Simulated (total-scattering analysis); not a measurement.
# Amorphous 21HfO₂–79Al₂O₃ (mol %): partial g(r) and coordination numbers

64 atoms of amorphous 21HfO₂–79Al₂O₃ (mol %) at 300 K were simulated by ab initio molecular dynamics, DFT, PBE, plane waves, PAW, Langevin thermostat, no spin, fixed volume, run in the unnamed code. The density is 3.97 g/cm³. All curves are averages over 1.7 ps. That is long enough for bond lengths and angles, too short for slow changes of the network. How it was made: atoms packed at random with minimum distances, then run at 3200, 1980 and 1060 K in turn at this level with a cheaper basis. In so few picoseconds a glass can't settle as a real one does; its structure stays closer to the melt's.

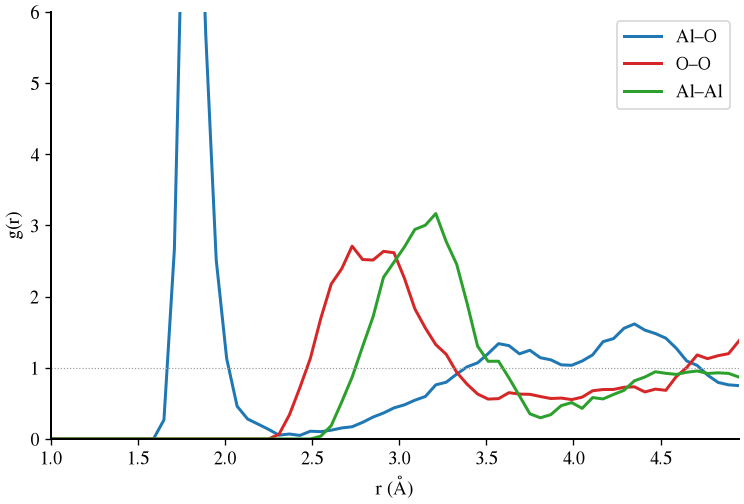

The first peak of Al–O runs out of the frame, up to g = 10. Pairs with Hf aren't drawn.

## Exercises

1. How far apart are the nearest Al–O neighbours?
2. Up to what distance does the first shell of O around Al reach?
3. Each Al has 4.45 O neighbours in that shell. The sample holds 34.4 % Al and 60.9 % O atoms. How many Al surround each O?

## Answers

1. 1.81 Å, where the Al–O curve has its first maximum (its top lies above the frame).
2. To the first minimum, 2.40 Å.
3. 4.45 × 34.4/60.9 = 2.51, since both counts are of the same pairs.

The run (unnamed code, dynamics of 1500 steps, PBE, Hf3Al22O39, 64 atoms, k-mesh 1×1×1, cutoff 420 eV) took 5.4 min on 1 × NVIDIA GB200 (shared by up to 3 runs) with 16 threads of Arm Neoverse V2, shared host.
